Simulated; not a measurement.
# BeTl2: single-point calculation

The run: single-point calculation of BeTl2 (P6/mmm, 6 atoms in the cell). Method and program: DFT PBE, scalar-relativistic, plane waves, PAW, no spin polarisation.

The structure was built on a prototype by a generator; it need not be a known phase. It belongs to a series of runs on one base structure; here: AlB2 type (P6/mmm, No. 191); cell x2. Figures and captions count atoms from 1; the log counts them from 0 in places.

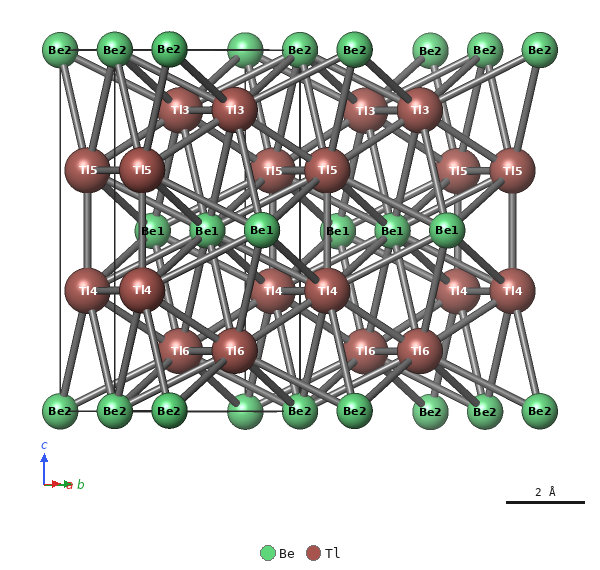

Fig. 1: The structure as given in the input (ball-and-stick view of the cell of the calculation, repeated 2 × 2 × 1, seen at an oblique angle; atoms are numbered from 1 in the order of the input).

## Input file
```yaml
crystal:
  lattice:
    - [0.0, 0.0, -3.0685866014]
    - [2.6930516259, -4.6645022435, 0.0]
    - [-8.0791548777, -4.6645022435, 0.0]
  atoms:
    - { symbol: Be, position: [1.0, 0.5, 0.5] }
    - { symbol: Be, position: [1.0, 0.0, 0.0] }
    - { symbol: Tl, position: [0.5, 0.5, 0.8333333333] }
    - { symbol: Tl, position: [0.5, 1.0, 0.3333333333] }
    - { symbol: Tl, position: [0.5, 1.0, 0.6666666667] }
    - { symbol: Tl, position: [0.5, 0.5, 0.1666666667] }
basis:
  ecutwfc: 420
kpoints:
  mp_grid: { grid: [8, 4, 4] }
hamiltonian:
  xc: pbe
scf:
  occupations: { method: gaussian, width: 0.1 }
output:
  forces: true
  stress: true
  eigenvalues: true
```

Command:
```bash
dft run input.yaml --threads 1 --pin off --max-ram 2560MiB --backend cpu --events-out ev --progress --plain --runs-dir out
```

## Log
```
Engine: dft, aarch64-unknown-linux-gnu
Pseudopotentials: kind: paw
Pseudopotential: Be, paw, valence charge 2, recommended cutoff 420 eV (normal), Be.paw
Pseudopotential: Tl, paw, valence charge 13, recommended cutoff 420 eV (normal), Tl.paw
Functional definition: PBE
  parameter kappa = 0.804
  parameter beta = 0.06672455060314922
  exchange = pbe_x(kappa = kappa, mu = beta*pi^2/3)
  correlation = pbe_c(beta = beta)
Crystal: 6 atoms, lattice volume = 154.187 Å³
Basis set: ecut = 420 eV, 2995 PW (Γ), exchange–correlation on 48×80×128 points (8 copies of the dense FFT grid, shifted against one another)
Bands: 34, of which v1, the nominal top of the filled ones, is band 28 counted from 1 (27 counted from 0)
Symmetry: 16 space group operations
Space group: P6/mmm (ITA 191), of the structure as read, at distance tolerance 5.4e-5 Å
k-points: 45 of 128
Non-local potential: Be, projectors of the file, l = 0: 2, l = 1: 2, l = 2: 1
Non-local potential: Tl, projectors of the file, l = 0: 2, l = 1: 2, l = 2: 2, l = 3: 1
PAW form: soft (Blöchl's): semilocal exchange-correlation on the pseudo side does not see the compensation charge
PAW one-centre angular grid: Be, 110 points (default); XC on 64 Gauss nodes
PAW one-centre angular grid: Tl, 590 points (default); XC on 64 Gauss nodes
Initial density: superposition of atomic densities (neutral atoms: chi_scale 0, normalization atom), corrected by the library's trained network
Initial wavefunctions: pseudopotential atomic-orbital guess
Functional: x = pbe(κ = 0.804, μ = 0.2195149727645171), c = pbe(β = 0.06672455060314922)
SCF iter   1: F=—  HF=-45957.244534 eV  |F-HF|=—  |Δ(HF+E_count)|=         —  Δρ=1.34e-3  dr2=3.20e-3  ethr=1.77e-3  ⟨swp⟩=7.0  Hψ=7163  notcnv=0
preconditioner: auto → Kerker (q_TF=auto, 2.305 Å⁻¹)  [metal: Δε(μ)=0.056 eV  Ē_g=11.388 eV  σ=0.100 eV  W_gap=0.30  n_scr=22 (ndim 8)  ℏωp=22.4 eV  f_vac=0.000  D(μ)=2.39/eV (n_scr^D=10)]
SCF iter   2: F=—  HF=-45957.243478 eV  |F-HF|=—  |Δ(HF+E_count)|=   1.06e-3  Δρ=8.66e-4  dr2=1.55e-3  ethr=5.72e-6  ⟨swp⟩=2.0  Hψ=2777  notcnv=0
SCF iter   3: F=—  HF=-45957.243700 eV  |F-HF|=—  |Δ(HF+E_count)|=   2.22e-4  Δρ=2.20e-4  dr2=1.23e-4  ethr=2.78e-6  ⟨swp⟩=2.0  Hψ=1672  notcnv=0
SCF iter   4: F=—  HF=-45957.243674 eV  |F-HF|=—  |Δ(HF+E_count)|=   2.60e-5  Δρ=9.67e-5  dr2=2.55e-5  ethr=2.19e-7  ⟨swp⟩=2.0  Hψ=2755  notcnv=0
SCF iter   5: F=—  HF=-45957.243659 eV  |F-HF|=—  |Δ(HF+E_count)|=   1.50e-5  Δρ=2.02e-5  dr2=1.13e-6  ethr=4.56e-8  ⟨swp⟩=2.0  Hψ=1663  notcnv=0
SCF iter   6: F=-45957.243659 eV  HF=-45957.243659 eV  |F-HF|=2.16e-8  |Δ(HF+E_count)|=   2.22e-8  Δρ=5.10e-6  dr2=6.62e-8  ethr=1.79e-10  ⟨swp⟩=5.2  Hψ=6601  notcnv=0
SCF 1 converged in 6 iterations: F = -45957.243659 eV  dr2 = 6.62e-8
  greatest PAW one-centre occupation: 0.962 electrons in one spin orbital (limit 2), on the Tl atom at site 5 (counted from 0), in its partial waves of l = 2
```

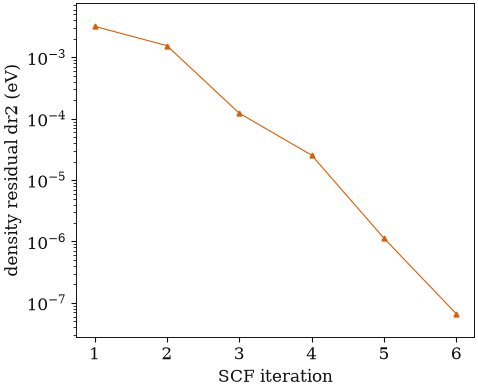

Fig. 2: Convergence of the self-consistent field: density residual dr2 against the SCF iteration. The residual falls at every step.

```
SCF converged after 6 iterations
Free energy (F): -45957.243659 eV
Harris-Foulkes:  -45957.243659 eV  (|F-HF|=2.16e-8)
Internal energy: -45957.231651 eV  (E = F + TS)
E sigma→0 (E₀):  -45957.237655 eV
Entropy (-TS):   -0.012008 eV (-2.001 meV/atom)
Fermi energy:    8.260387 eV
--- Per-component energies (eV) ---
  E_band       = -64.549996
  E_kinetic    = 1361.650464
  E_local      = -4391.612190  (includes V_loc(G=0)·N_el)
  E_nonlocal   = 1278.650131
  E_hartree    = 1691.846312
  E_xc         = -955.630860
  E_vxc        = -601.555716  (∫ρ·V_xc dr)
  E_paw        = -40776.527981  (= ΣΔE_a)
  E_vpaw       = -1095.358068  (= ΣTr[D̂ρ^β])
  E_aug_tail   = 0.000136  (compensation charges beyond the density's cutoff)
  E_ewald      = -4165.607662
  E_smearing   = -0.012008  (= −TS)
  E_closure    = 0.000000  (closes the sum)
  Σ components = -45957.243659   (vs F -45957.243659, Δ=0.00e0)
--- Forces (eV/Å), atoms counted from 1 ---
  atom   1  Be     0.00000000     0.00000000    -0.00000000
  atom   2  Be    -0.00000000    -0.00000000     0.00000000
  atom   3  Tl     0.00697337     0.00402608    -0.00000000
  atom   4  Tl     0.00697337     0.00402608    -0.00000000
  atom   5  Tl    -0.00697337    -0.00402608    -0.00000000
  atom   6  Tl    -0.00697337    -0.00402608    -0.00000000
  max |Σ_I F_I| component: 8.67e-19 eV/Å
--- Stress (GPa, compression-positive) ---
       -0.556740       0.300102      -0.000000
        0.300102      -0.903268       0.000000
        0.000000       0.000000       1.218068
  P = ⅓ Tr σ = -0.0806 GPa (-0.806 kbar)
--- Band table (eV; the first three rows and the last of 45) ---
  k-point 0: bands = ["-4.0766", "-4.0023", "-3.9378", "-3.8226", "-3.6709", "-3.6132", "-3.4727", "-3.4722", "-3.2372", "-3.2369", "-3.1573", "-3.1374", "-3.1329", "-3.1274", "-3.0825", "-2.9684", "-2.9644", "-2.9168", "-2.9123", "-2.8966", "-1.4957", "-0.0731", "1.0211", "4.0555", "5.0753", "5.5727", "6.7476", "7.4510", "7.4538", "8.0625", "8.0647", "11.0268", "11.8740", "12.8092"]
  k-point 1: bands = ["-4.0697", "-4.0223", "-3.9111", "-3.8347", "-3.6519", "-3.5989", "-3.5216", "-3.5032", "-3.2115", "-3.1776", "-3.1546", "-3.1405", "-3.1380", "-3.1272", "-3.0924", "-2.9946", "-2.9576", "-2.9189", "-2.9136", "-2.8994", "-1.3768", "-0.4947", "1.6202", "3.6115", "5.1874", "5.7178", "6.1974", "6.8038", "7.6326", "8.9006", "9.2812", "9.8777", "11.5273", "12.6589"]
  k-point 2: bands = ["-4.0502", "-4.0502", "-3.8680", "-3.8680", "-3.5979", "-3.5979", "-3.5583", "-3.5583", "-3.1685", "-3.1685", "-3.1478", "-3.1478", "-3.1117", "-3.1117", "-3.0753", "-3.0753", "-2.9364", "-2.9364", "-2.9063", "-2.9063", "-1.0289", "-1.0289", "2.6434", "2.6434", "5.5448", "5.5448", "6.1406", "6.1406", "8.5929", "8.5929", "10.1401", "10.1401", "11.0980", "11.0980"]
  k-point 44: bands = ["-3.7349", "-3.7349", "-3.6388", "-3.6388", "-3.5953", "-3.5953", "-3.5810", "-3.5810", "-3.4304", "-3.4304", "-3.2964", "-3.2964", "-3.2885", "-3.2885", "-2.9131", "-2.9131", "-2.7090", "-2.7090", "-2.6683", "-2.6683", "3.5120", "3.5120", "4.4351", "4.4351", "6.0786", "6.0786", "6.9878", "6.9878", "8.1389", "8.1389", "9.0768", "9.0768", "9.1548", "9.1548"]
```

## Summary

```csv
quantity,value
outcome,converged
space group (tolerance 0.01 Å),P6/mmm (191)
electrons treated,56
free energy,−45957.2437 eV
Fermi energy,8.260 eV
gap on the k-point mesh,none (metallic)
pressure,−0.08 GPa
largest force (length of the vector),0.008 eV/Å
hardware,"1 thread of Arm Neoverse V2, 24 GiB of memory available, shared host"
wall time,11 s
peak memory,0.46 GiB
```

## Notes

Spin–orbit coupling is left out, which matters for Tl.
